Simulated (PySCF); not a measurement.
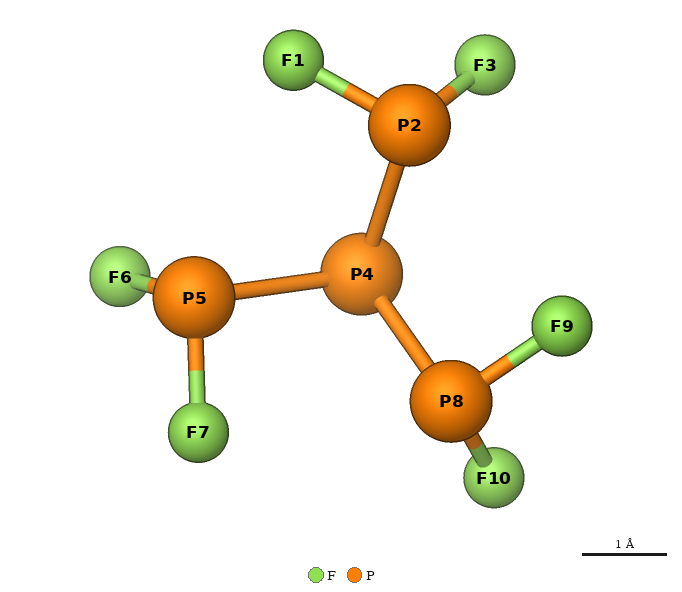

The computed structure is the end point of a PBE0-D3(BJ)/def2-SVP optimisation. No frequency run is at hand to confirm it as a minimum.

Estimate the angles F1–P2–F3, F1–P2–P4, F3–P2–P4, P2–P4–P5, P2–P4–P8, P5–P4–P8, P4–P5–F6, P4–P5–F7, F6–P5–F7, P4–P8–F9, P4–P8–F10, F9–P8–F10.

```csv
angle,degrees
F1–P2–F3,98.6
F1–P2–P4,93.9
F3–P2–P4,96.7
P2–P4–P5,94.7
P2–P4–P8,95.7
P5–P4–P8,95.3
P4–P5–F6,96.7
P4–P5–F7,94.7
F6–P5–F7,98.6
P4–P8–F9,94.8
P4–P8–F10,96.5
F9–P8–F10,98.5
```

The PBE0-D3(BJ)/def2-SVP geometry optimisation behind this took 3.2 min of wall time on one thread of Intel Xeon Platinum 8259CL. Shared host.
